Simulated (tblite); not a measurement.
# Run report: SiH3F, geometry relaxation

SiH3F, SMILES F[SiH3], computed with GFN2-xTB geometry optimisation, gas phase (tblite 0.8.0).

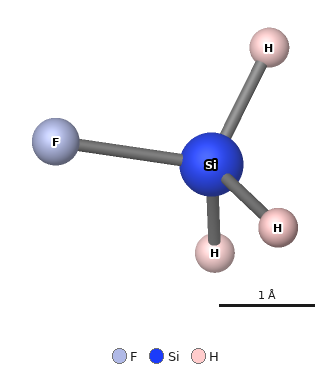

*The structure as given in the input (ball-and-stick view, seen at a tilt).*

Bond lengths as drawn: F–Si 1.70 Å and H–Si 1.44 to 1.47 Å.

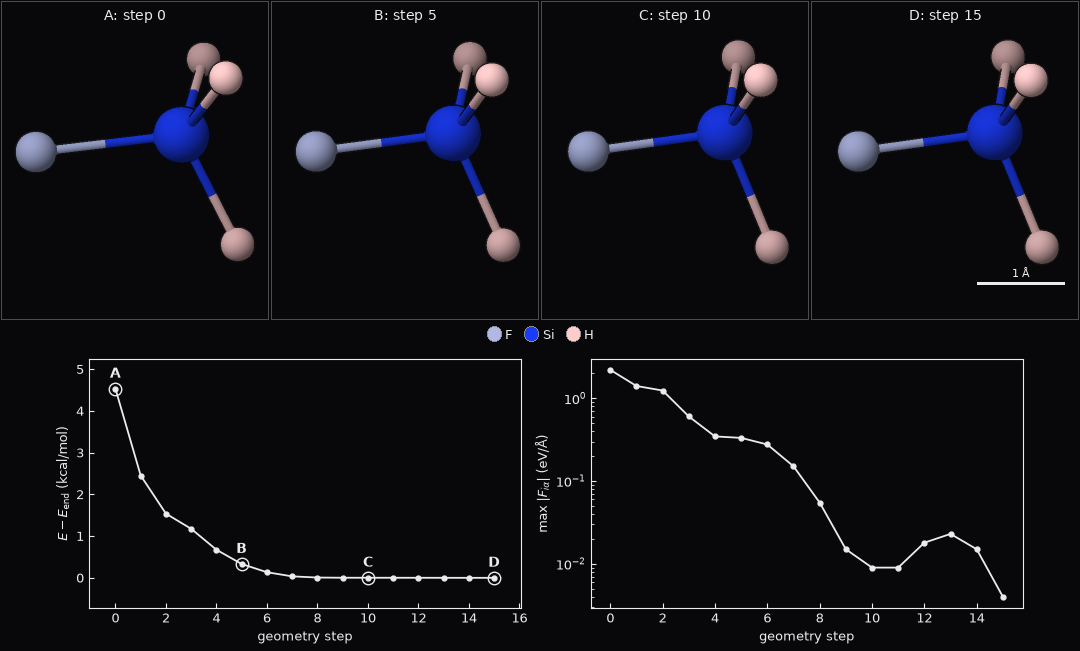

*Frames of the relaxation (ball-and-stick view, seen at a tilt) above the curves, on which the letters mark them (steps are counted from 0).*

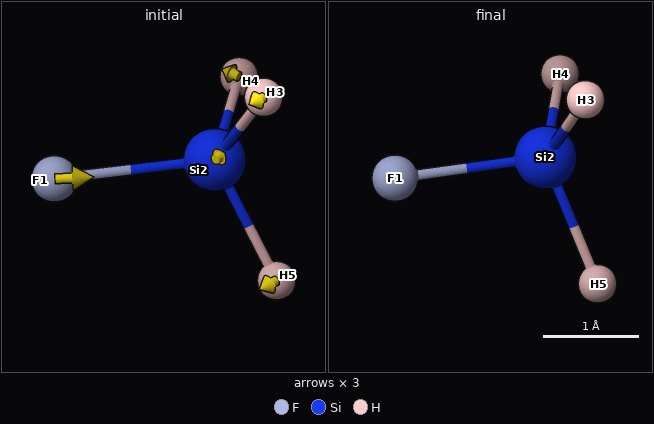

*Before (left) and after (right) the relaxation, at one scale (ball-and-stick view, seen at a tilt). The yellow arrows give the displacements, magnified 3 times.*

After 15 geometry steps the energy has fallen by 4.53 kcal/mol. The largest force component goes from 2.2 to 0.004 eV/Å. F1 moves most after the best rigid fit: 0.14 Å. By element the largest moves are F 0.14 Å, H 0.08 Å, Si 0.06 Å. Among the contacts that change: F1–Si2 1.704 → 1.606 Å, Si2–H4 1.474 → 1.454 Å, Si2–H3 1.436 → 1.454 Å, Si2–H5 1.459 → 1.454 Å. Among the angles that change: H4–Si2–H5 106.3° → 113.4°, H3–Si2–H4 107.7° → 113.5°, F1–Si2–H3 110.8° → 105.1°. (Atoms are counted from 1 in the order of the input.)

These pictures come from the run below.

Input file:
```
{"job": {"kind": "relax", "xc": "GFN2-xTB", "basis": "xTB"}, "charge": 0, "multiplicity": 1}
F      1.645600    -0.061000    -0.207700
Si    -0.047700     0.024900    -0.038500
H     -0.505200     1.380700    -0.165100
H     -0.370800    -0.432100     1.325600
H     -0.704600    -0.906800    -0.948700
```

The first line tells a small driver script what to run in tblite; the rest is the geometry in Å.

Launched with:
```bash
OMP_NUM_THREADS=1 python <driver script> task.json out
```

Output:
```
step      E/eV     max force
  0    -219.08339    2.222
  1    -219.17357    1.417
  2    -219.21319    1.258
  3    -219.22896    0.617
  4    -219.25072    0.348
  5    -219.26552    0.353
  6    -219.27407    0.290
  7    -219.27836    0.163
  8    -219.27959    0.056
  9    -219.27980    0.018
 10    -219.27981    0.011
 11    -219.27982    0.012
 12    -219.27984    0.020
 13    -219.27987    0.024
 14    -219.27989    0.015
 15    -219.27989    0.005
```

Trajectory as extended XYZ (Å, eV, eV/Å), 16 frames, from step=0 to step=15:
```
5
Properties=species:S:1:pos:R:3:forces:R:3 step=0 energy=-219.08339
F     1.6456   -0.0610   -0.2077   -2.2130   0.1450   0.1390
Si   -0.0477    0.0249   -0.0385    1.3700  -0.7010   0.4610
H    -0.5052    1.3807   -0.1651    0.1810   0.3760  -0.2260
H    -0.3708   -0.4321    1.3256    0.3360   0.0730  -0.2140
H    -0.7046   -0.9068   -0.9487    0.3260   0.1080  -0.1600
5
Properties=species:S:1:pos:R:3:forces:R:3 step=1 energy=-219.17357
F     1.6140   -0.0590   -0.2057   -1.4120   0.0850   0.0760
Si   -0.0282    0.0149   -0.0319    0.4370  -0.2350   0.2630
H    -0.5026    1.3861   -0.1684    0.3000  -0.0100  -0.1720
H    -0.3660   -0.4310    1.3226    0.3120   0.0170  -0.0740
H    -0.6999   -0.9052   -0.9510    0.3640   0.1430  -0.0930
5
Properties=species:S:1:pos:R:3:forces:R:3 step=2 energy=-219.21319
F     1.5637   -0.0559   -0.2030    0.3320  -0.0050  -0.0970
Si   -0.0108    0.0056   -0.0224   -1.2440   0.1470   0.1190
H    -0.4927    1.3867   -0.1744    0.3340  -0.2140  -0.1160
H    -0.3553   -0.4303    1.3197    0.2360  -0.0610   0.1460
H    -0.6876   -0.9004   -0.9543    0.3420   0.1320  -0.0520
5
Properties=species:S:1:pos:R:3:forces:R:3 step=3 energy=-219.22896
F     1.5670   -0.0559   -0.2040   -0.1480   0.0140  -0.0390
Si   -0.0234    0.0067   -0.0209   -0.6050   0.0910   0.0800
H    -0.4894    1.3850   -0.1756    0.2740  -0.1010  -0.1220
H    -0.3529   -0.4309    1.3211    0.2050  -0.0740   0.1920
H    -0.6841   -0.8991   -0.9550    0.2740   0.0690  -0.1100
5
Properties=species:S:1:pos:R:3:forces:R:3 step=4 energy=-219.25072
F     1.5522   -0.0547   -0.2054   -0.3470   0.0190  -0.0020
Si   -0.0472    0.0069   -0.0143   -0.0120   0.0410   0.0290
H    -0.4761    1.3815   -0.1820    0.1340   0.1220  -0.1170
H    -0.3418   -0.4333    1.3270    0.1150  -0.1080   0.3090
H    -0.6699   -0.8948   -0.9597    0.1110  -0.0740  -0.2200
5
Properties=species:S:1:pos:R:3:forces:R:3 step=5 energy=-219.26552
F     1.5282   -0.0528   -0.2067   -0.2510   0.0100   0.0070
Si   -0.0700    0.0067   -0.0061    0.2320  -0.0180   0.0250
H    -0.4600    1.3812   -0.1910    0.0070   0.2850  -0.0990
H    -0.3280   -0.4377    1.3386    0.0350  -0.1110   0.3330
H    -0.6530   -0.8918   -0.9692   -0.0240  -0.1650  -0.2660
5
Properties=species:S:1:pos:R:3:forces:R:3 step=6 energy=-219.27407
F     1.5078   -0.0514   -0.2077   -0.0600  -0.0030   0.0030
Si   -0.0851    0.0061    0.0009    0.1930  -0.0460   0.0250
H    -0.4478    1.3857   -0.1994   -0.0540   0.2770  -0.0650
H    -0.3170   -0.4427    1.3524   -0.0060  -0.0780   0.2440
H    -0.6406   -0.8921   -0.9805   -0.0730  -0.1500  -0.2070
5
Properties=species:S:1:pos:R:3:forces:R:3 step=7 energy=-219.27836
F     1.4968   -0.0507   -0.2084    0.0640  -0.0110  -0.0010
Si   -0.0923    0.0053    0.0053    0.0680  -0.0350   0.0150
H    -0.4417    1.3927   -0.2053   -0.0570   0.1510  -0.0260
H    -0.3109   -0.4468    1.3644   -0.0160  -0.0310   0.1070
H    -0.6348   -0.8948   -0.9904   -0.0590  -0.0740  -0.0950
5
Properties=species:S:1:pos:R:3:forces:R:3 step=8 energy=-219.27959
F     1.4976   -0.0509   -0.2085    0.0550  -0.0100   0.0020
Si   -0.0916    0.0048    0.0059    0.0030  -0.0150   0.0080
H    -0.4424    1.3971   -0.2066   -0.0310   0.0450  -0.0080
H    -0.3107   -0.4483    1.3689   -0.0030  -0.0040   0.0240
H    -0.6357   -0.8971   -0.9940   -0.0240  -0.0150  -0.0260
5
Properties=species:S:1:pos:R:3:forces:R:3 step=9 energy=-219.27980
F     1.5005   -0.0512   -0.2084    0.0150  -0.0080   0.0050
Si   -0.0898    0.0047    0.0054   -0.0080  -0.0030   0.0040
H    -0.4442    1.3986   -0.2063   -0.0120   0.0000  -0.0040
H    -0.3117   -0.4483    1.3694    0.0080   0.0040  -0.0010
H    -0.6375   -0.8980   -0.9944   -0.0020   0.0080  -0.0040
5
Properties=species:S:1:pos:R:3:forces:R:3 step=10 energy=-219.27981
F     1.5012   -0.0514   -0.2083    0.0030  -0.0080   0.0060
Si   -0.0895    0.0046    0.0052   -0.0030   0.0000   0.0010
H    -0.4447    1.3987   -0.2062   -0.0090  -0.0040  -0.0040
H    -0.3119   -0.4482    1.3692    0.0090   0.0030   0.0000
H    -0.6379   -0.8980   -0.9943    0.0000   0.0080  -0.0040
5
Properties=species:S:1:pos:R:3:forces:R:3 step=11 energy=-219.27982
F     1.5016   -0.0517   -0.2081   -0.0070  -0.0070   0.0070
Si   -0.0893    0.0046    0.0052    0.0040   0.0020  -0.0010
H    -0.4452    1.3986   -0.2062   -0.0060  -0.0060  -0.0030
H    -0.3117   -0.4481    1.3691    0.0090   0.0020   0.0010
H    -0.6381   -0.8977   -0.9944    0.0010   0.0080  -0.0040
5
Properties=species:S:1:pos:R:3:forces:R:3 step=12 energy=-219.27984
F     1.5021   -0.0524   -0.2075   -0.0180  -0.0040   0.0070
Si   -0.0893    0.0046    0.0052    0.0130   0.0060  -0.0050
H    -0.4462    1.3984   -0.2065   -0.0030  -0.0080  -0.0030
H    -0.3111   -0.4478    1.3691    0.0070   0.0010   0.0040
H    -0.6383   -0.8971   -0.9947    0.0010   0.0060  -0.0040
5
Properties=species:S:1:pos:R:3:forces:R:3 step=13 energy=-219.27987
F     1.5023   -0.0536   -0.2065   -0.0230  -0.0020   0.0050
Si   -0.0893    0.0046    0.0053    0.0170   0.0070  -0.0070
H    -0.4476    1.3981   -0.2070    0.0000  -0.0080  -0.0010
H    -0.3098   -0.4474    1.3694    0.0040  -0.0010   0.0060
H    -0.6385   -0.8960   -0.9955    0.0010   0.0030  -0.0030
5
Properties=species:S:1:pos:R:3:forces:R:3 step=14 energy=-219.27989
F     1.5021   -0.0546   -0.2056   -0.0150   0.0010   0.0020
Si   -0.0893    0.0047    0.0054    0.0120   0.0050  -0.0050
H    -0.4486    1.3977   -0.2077    0.0020  -0.0050   0.0000
H    -0.3085   -0.4471    1.3698    0.0010  -0.0010   0.0050
H    -0.6384   -0.8949   -0.9963    0.0000   0.0000  -0.0020
5
Properties=species:S:1:pos:R:3:forces:R:3 step=15 energy=-219.27989
F     1.5017   -0.0548   -0.2054   -0.0040   0.0010   0.0000
Si   -0.0894    0.0047    0.0055    0.0040   0.0010  -0.0020
H    -0.4488    1.3975   -0.2079    0.0010  -0.0020   0.0000
H    -0.3080   -0.4471    1.3700    0.0000   0.0000   0.0020
H    -0.6383   -0.8946   -0.9966    0.0000   0.0000  -0.0010
```

Summary:

```tsv
quantity	value
outcome	converged
total energy	−219.2799 eV
hardware	1 CPU thread, shared host
peak memory	0.19 GiB
```

The GFN2-xTB geometry optimisation behind this (5 atoms in its input) took 0.04 s on one thread of Intel Xeon at 2.8 GHz. The machine was shared, so the time is rough.
